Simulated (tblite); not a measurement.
**C3H11NO2Si2: geometry relaxation (part 1 of 2)**

C3H11NO2Si2, SMILES C=C[Si@H](O)N[Si@H](C)O, computed with GFN2-xTB geometry optimisation, gas phase (tblite 0.8.0).

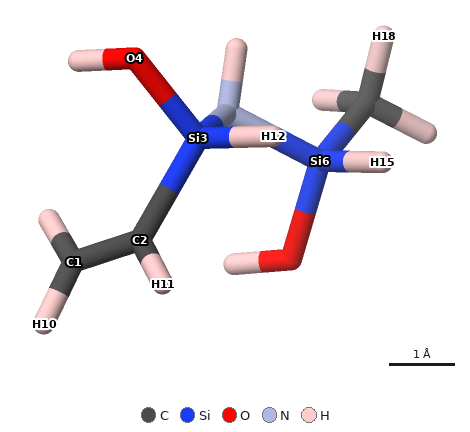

**Figure 1.** The input geometry (stick view, seen at a tilt; atoms are numbered from 1 in the order of the input).

Input:
```
{"job": {"xc": "GFN2-xTB", "basis": "xTB", "kind": "relax"}, "charge": 0, "multiplicity": 1}
C      2.219700     1.790200    -0.679200
C      1.012400     2.101800    -0.159600
Si     0.103200     1.131700     1.102000
O      0.943600     1.077700     2.507300
N      0.040900    -0.500100     0.686000
Si    -1.233300    -0.846200    -0.383200
C     -1.617800    -2.650500    -0.318400
O     -0.661300    -0.376200    -1.859000
H      2.763600     0.893300    -0.398500
H      2.663100     2.441000    -1.416100
H      0.502500     2.997700    -0.469100
H     -1.249300     1.676300     1.390000
H      1.891000     0.934300     2.407100
H     -0.121500    -0.995400     1.545400
H     -2.443500    -0.071200    -0.025700
H     -2.417300    -2.907000    -1.008800
H     -0.741600    -3.255800    -0.564900
H     -1.954200    -2.956000     0.684300
H      0.290200    -0.476500    -1.971400
```

The first line tells a small driver script what to run in tblite; the rest is the geometry in Å.

Machine: 1 CPU thread, shared host.

Run as:
```bash
OMP_NUM_THREADS=1 python <driver script> task.json out
```

The program's output:
```
step      E/eV     max force
  0    -724.37947    1.973
  1    -724.49999    1.551
  2    -724.54910    0.617
  3    -724.59244    0.619
  4    -724.69615    0.785
  5    -724.72873    0.510
  6    -724.76492    0.372
  7    -724.79327    0.586
  8    -724.82724    0.516
  9    -724.84588    0.362
 10    -724.85518    0.254
 11    -724.86368    0.259
 12    -724.87185    0.303
 13    -724.87958    0.261
 14    -724.88544    0.193
 15    -724.88924    0.129
 16    -724.89230    0.157
 17    -724.89568    0.147
 18    -724.89877    0.120
 19    -724.90116    0.101
 20    -724.90307    0.101
 21    -724.90511    0.106
 22    -724.90761    0.116
 23    -724.91005    0.118
 24    -724.91183    0.107
 25    -724.91321    0.081
 26    -724.91457    0.080
 27    -724.91596    0.084
 28    -724.91735    0.085
 29    -724.91871    0.101
 30    -724.92009    0.090
 31    -724.92146    0.097
 32    -724.92271    0.079
 33    -724.92394    0.102
 34    -724.92546    0.120
 35    -724.92756    0.113
 36    -724.93016    0.136
 37    -724.93277    0.129
 38    -724.93491    0.100
 39    -724.93668    0.108
 40    -724.93861    0.116
 41    -724.94091    0.119
 42    -724.94324    0.128
 43    -724.94541    0.114
 44    -724.94758    0.113
 45    -724.94991    0.128
 46    -724.95241    0.123
 47    -724.95475    0.101
 48    -724.95647    0.074
 49    -724.95750    0.055
 50    -724.95810    0.055
 51    -724.95857    0.068
 52    -724.95907    0.071
 53    -724.95966    0.062
 54    -724.96033    0.052
 55    -724.96069    0.057
 56    -724.96117    0.057
 57    -724.96198    0.071
 58    -724.96306    0.078
 59    -724.96465    0.102
 60    -724.96629    0.099
 61    -724.96759    0.071
 62    -724.96849    0.070
 63    -724.96928    0.070
 64    -724.97029    0.068
 65    -724.97137    0.077
 66    -724.97216    0.046
 67    -724.97250    0.046
 68    -724.97300    0.049
 69    -724.97354    0.052
 70    -724.97417    0.075
 71    -724.97469    0.049
 72    -724.97523    0.066
 73    -724.97571    0.044
 74    -724.97619    0.057
 75    -724.97656    0.053
 76    -724.97695    0.047
 77    -724.97736    0.046
 78    -724.97776    0.055
 79    -724.97811    0.045
 80    -724.97853    0.068
 81    -724.97911    0.078
 82    -724.98009    0.077
 83    -724.98113    0.089
 84    -724.98209    0.079
 85    -724.98279    0.109
 86    -724.98330    0.095
 87    -724.98334    0.311
 88    -724.98469    0.107
 89    -724.98536    0.052
 90    -724.98586    0.335
 91    -724.98689    0.062
 92    -724.98735    0.058
 93    -724.98678    0.420
 94    -724.98844    0.062
 95    -724.98894    0.062
 96    -724.98956    0.296
 97    -724.99056    0.041
 98    -724.99087    0.041
 99    -724.99153    0.122
100    -724.99200    0.056
101    -724.99284    0.068
102    -724.99357    0.074
103    -724.99439    0.084
104    -724.99536    0.074
105    -724.99646    0.154
106    -724.99769    0.065
107    -724.99833    0.066
108    -724.99885    0.079
109    -724.99935    0.078
110    -724.99988    0.068
111    -725.00030    0.049
112    -725.00072    0.047
113    -725.00107    0.043
114    -725.00129    0.054
115    -725.00140    0.033
116    -725.00140    0.033
117    -725.00147    0.023
118    -725.00158    0.027
119    -725.00167    0.029
120    -725.00178    0.039
121    -725.00189    0.034
122    -725.00199    0.030
123    -725.00209    0.028
124    -725.00221    0.029
125    -725.00234    0.032
126    -725.00245    0.024
127    -725.00256    0.029
128    -725.00271    0.034
129    -725.00288    0.034
130    -725.00304    0.029
131    -725.00313    0.020
132    -725.00319    0.017
133    -725.00325    0.023
134    -725.00331    0.021
135    -725.00336    0.015
136    -725.00340    0.013
137    -725.00343    0.014
138    -725.00347    0.015
139    -725.00351    0.013
140    -725.00353    0.012
141    -725.00356    0.013
142    -725.00359    0.012
143    -725.00362    0.013
144    -725.00364    0.010
145    -725.00366    0.013
146    -725.00369    0.015
147    -725.00372    0.013
148    -725.00375    0.013
149    -725.00378    0.015
150    -725.00381    0.017
151    -725.00385    0.017
152    -725.00390    0.015
153    -725.00395    0.016
154    -725.00398    0.012
155    -725.00402    0.016
156    -725.00406    0.020
157    -725.00414    0.024
158    -725.00422    0.026
159    -725.00431    0.019
160    -725.00437    0.019
161    -725.00443    0.021
162    -725.00451    0.023
163    -725.00462    0.028
164    -725.00472    0.023
165    -725.00480    0.020
166    -725.00487    0.023
167    -725.00494    0.020
168    -725.00503    0.031
169    -725.00513    0.029
170    -725.00520    0.023
171    -725.00528    0.028
172    -725.00538    0.029
173    -725.00551    0.040
174    -725.00567    0.041
175    -725.00583    0.029
176    -725.00598    0.031
177    -725.00611    0.025
178    -725.00621    0.029
179    -725.00629    0.034
180    -725.00636    0.030
181    -725.00644    0.019
182    -725.00651    0.021
183    -725.00662    0.021
184    -725.00672    0.025
185    -725.00682    0.025
186    -725.00690    0.020
187    -725.00696    0.016
188    -725.00699    0.015
189    -725.00701    0.010
190    -725.00703    0.010
191    -725.00706    0.011
192    -725.00709    0.015
193    -725.00713    0.016
194    -725.00716    0.013
195    -725.00718    0.012
196    -725.00722    0.015
197    -725.00726    0.020
198    -725.00731    0.019
199    -725.00737    0.018
200    -725.00743    0.017
201    -725.00749    0.018
202    -725.00756    0.021
203    -725.00763    0.019
204    -725.00770    0.020
205    -725.00777    0.023
206    -725.00783    0.020
207    -725.00788    0.015
208    -725.00792    0.017
209    -725.00797    0.017
210    -725.00803    0.017
211    -725.00809    0.019
212    -725.00816    0.020
213    -725.00824    0.023
214    -725.00833    0.020
215    -725.00840    0.019
216    -725.00844    0.024
217    -725.00848    0.014
218    -725.00852    0.016
219    -725.00856    0.017
220    -725.00861    0.018
221    -725.00866    0.020
222    -725.00871    0.022
223    -725.00879    0.024
224    -725.00895    0.032
225    -725.00915    0.034
226    -725.00936    0.027
227    -725.00950    0.022
228    -725.00958    0.026
229    -725.00965    0.037
230    -725.00979    0.032
231    -725.01016    0.032
232    -725.01035    0.019
233    -725.01043    0.021
234    -725.01051    0.022
235    -725.01061    0.026
236    -725.01072    0.027
237    -725.01083    0.024
238    -725.01093    0.022
239    -725.01102    0.021
240    -725.01109    0.027
241    -725.01115    0.019
242    -725.01122    0.015
243    -725.01126    0.013
244    -725.01132    0.016
245    -725.01138    0.014
246    -725.01142    0.011
247    -725.01145    0.011
248    -725.01148    0.009
249    -725.01150    0.008
250    -725.01153    0.012
251    -725.01155    0.010
252    -725.01157    0.011
253    -725.01160    0.010
254    -725.01163    0.010
255    -725.01167    0.011
256    -725.01170    0.011
257    -725.01173    0.012
258    -725.01175    0.013
259    -725.01178    0.014
260    -725.01182    0.013
261    -725.01185    0.009
262    -725.01186    0.008
263    -725.01187    0.007
264    -725.01188    0.006
265    -725.01190    0.008
266    -725.01191    0.009
267    -725.01191    0.008
268    -725.01192    0.008
269    -725.01193    0.005
270    -725.01193    0.005
271    -725.01194    0.005
272    -725.01194    0.005
273    -725.01194    0.005
274    -725.01195    0.004
275    -725.01195    0.005
276    -725.01195    0.004
```

Trajectory as extended XYZ (Å, eV, eV/Å), 12 frames, from step=0 to step=276:
```
19
Properties=species:S:1:pos:R:3:forces:R:3 step=0 energy=-724.37947
C     2.2197    1.7902   -0.6792   -1.4120   0.4540   0.4660
C     1.0124    2.1018   -0.1596    1.6260  -0.0420  -1.1160
Si    0.1032    1.1317    1.1020   -0.3020   1.0440   1.4930
O     0.9436    1.0777    2.5073    0.4370   0.2880   0.1250
N     0.0409   -0.5001    0.6860    0.0250  -1.2270   0.3620
Si   -1.2333   -0.8462   -0.3832   -0.6500   0.6860  -1.5370
C    -1.6178   -2.6505   -0.3184   -0.2360  -1.2400   0.4130
O    -0.6613   -0.3762   -1.8590   -0.0410  -0.1710   0.4440
H     2.7636    0.8933   -0.3985   -0.1940   0.2740  -0.0720
H     2.6631    2.4410   -1.4161    0.2040  -0.1160  -0.0050
H     0.5025    2.9977   -0.4691    0.2090   0.2070  -0.2930
H    -1.2493    1.6763    1.3900    0.5610   0.0600   0.1110
H     1.8910    0.9343    2.4071   -0.4140   0.1000   0.2150
H    -0.1215   -0.9954    1.5454    0.3640  -0.4370   0.1930
H    -2.4435   -0.0712   -0.0257    0.1590  -0.1130  -0.4040
H    -2.4173   -2.9070   -1.0088    0.1460  -0.0120   0.0190
H    -0.7416   -3.2558   -0.5649   -0.2460   0.0370   0.0190
H    -1.9542   -2.9560    0.6843    0.1480   0.0770  -0.4230
H     0.2902   -0.4765   -1.9714   -0.3830   0.1300  -0.0120
19
Properties=species:S:1:pos:R:3:forces:R:3 step=25 energy=-724.91321
C     2.1916    1.7810   -0.7019   -0.0140  -0.0220  -0.0140
C     1.0261    2.1114   -0.1674   -0.0490  -0.0180   0.0090
Si    0.1561    1.2159    1.2574   -0.0040   0.0220  -0.0460
O     1.0347    1.2170    2.6328    0.0050  -0.0210  -0.0690
N    -0.1502   -0.4222    0.7693   -0.0520   0.0280  -0.0050
Si   -1.2983   -0.8794   -0.4544   -0.0390   0.0260  -0.0310
C    -1.6150   -2.7474   -0.3388    0.0150   0.0540  -0.0040
O    -0.7274   -0.4142   -1.9049    0.0060   0.0230  -0.0120
H     2.7449    0.9101   -0.3789   -0.0130   0.0650   0.0190
H     2.6515    2.3589   -1.4931   -0.0230  -0.0760   0.0180
H     0.5245    2.9854   -0.5660    0.0210  -0.0120   0.0410
H    -1.0326    1.9385    1.7007    0.0310  -0.0130  -0.0110
H     1.9536    0.9672    2.6227    0.0350  -0.0180   0.0130
H    -0.0261   -1.0986    1.5041   -0.0210  -0.0140   0.0650
H    -2.5622   -0.1479   -0.3808    0.0230   0.0200   0.0120
H    -2.3910   -3.0191   -1.0483    0.0540  -0.0290   0.0090
H    -0.7347   -3.3411   -0.5699   -0.0220   0.0050   0.0320
H    -1.9671   -3.0304    0.6484    0.0380  -0.0270  -0.0220
H     0.2120   -0.3759   -2.0627    0.0090   0.0050  -0.0050
19
Properties=species:S:1:pos:R:3:forces:R:3 step=50 energy=-724.95810
C     2.1031    1.6416   -0.7020    0.0160   0.0100   0.0060
C     0.9446    2.0231   -0.1895   -0.0080   0.0260   0.0140
Si    0.1474    1.2528    1.3375    0.0030   0.0280   0.0010
O     1.1907    1.1089    2.5840    0.0140   0.0140  -0.0100
N    -0.3873   -0.3307    0.8776   -0.0080   0.0330   0.0120
Si   -1.3612   -0.7872   -0.4866   -0.0140   0.0220   0.0090
C    -1.4472   -2.6781   -0.3664   -0.0170  -0.0200   0.0010
O    -0.7204   -0.2329   -1.8729    0.0250   0.0060   0.0120
H     2.6809    0.8426   -0.2624    0.0220  -0.0070  -0.0210
H     2.5371    2.1058   -1.5756    0.0110  -0.0220  -0.0140
H     0.4187    2.8306   -0.6800   -0.0350  -0.0050   0.0020
H    -0.8848    2.0975    1.9320    0.0240  -0.0110  -0.0240
H     2.0756    0.7824    2.4443   -0.0260  -0.0120   0.0070
H    -0.4414   -0.9716    1.6536   -0.0010   0.0040   0.0090
H    -2.6676   -0.1375   -0.5507   -0.0020  -0.0240   0.0280
H    -2.0905   -3.0918   -1.1345    0.0190  -0.0070  -0.0510
H    -0.4664   -3.1348   -0.4690   -0.0090  -0.0220  -0.0280
H    -1.8510   -2.9895    0.5907   -0.0220  -0.0230   0.0280
H     0.2100   -0.3219   -2.0621    0.0070   0.0110   0.0210
19
Properties=species:S:1:pos:R:3:forces:R:3 step=75 energy=-724.97656
C     2.0846    1.5983   -0.7527    0.0000  -0.0020   0.0000
C     0.9192    1.9710   -0.2481   -0.0080  -0.0050   0.0170
Si    0.1696    1.2889    1.3436   -0.0030   0.0010   0.0160
O     1.2543    1.1330    2.5517    0.0390  -0.0240  -0.0270
N    -0.4781   -0.2789    0.9755    0.0060  -0.0170   0.0200
Si   -1.3808   -0.7871   -0.4208    0.0090   0.0130  -0.0140
C    -1.3939   -2.6860   -0.4182   -0.0070  -0.0080   0.0120
O    -0.7003   -0.1837   -1.7667    0.0160   0.0200  -0.0170
H     2.7042    0.8618   -0.2644    0.0230  -0.0140   0.0010
H     2.4866    2.0056   -1.6684    0.0050   0.0130  -0.0230
H     0.3465    2.7154   -0.7857    0.0030  -0.0260   0.0020
H    -0.7691    2.2225    1.9547   -0.0240   0.0010  -0.0080
H     2.0468    0.6152    2.4329   -0.0340   0.0200   0.0140
H    -0.6215   -0.8491    1.7952    0.0010   0.0040  -0.0360
H    -2.7173   -0.2019   -0.5056   -0.0010  -0.0190   0.0110
H    -1.9259   -3.0476   -1.2926    0.0040  -0.0170   0.0140
H    -0.3928   -3.1084   -0.4475    0.0120   0.0200  -0.0050
H    -1.8901   -3.0920    0.4569   -0.0260   0.0140   0.0030
H     0.2481   -0.1677   -1.8716   -0.0150   0.0240   0.0180
```

The GFN2-xTB geometry optimisation behind this (19 atoms in its input) took 3.8 s on one thread of Arm Neoverse N1. The machine was shared with other jobs, which can slow a run.
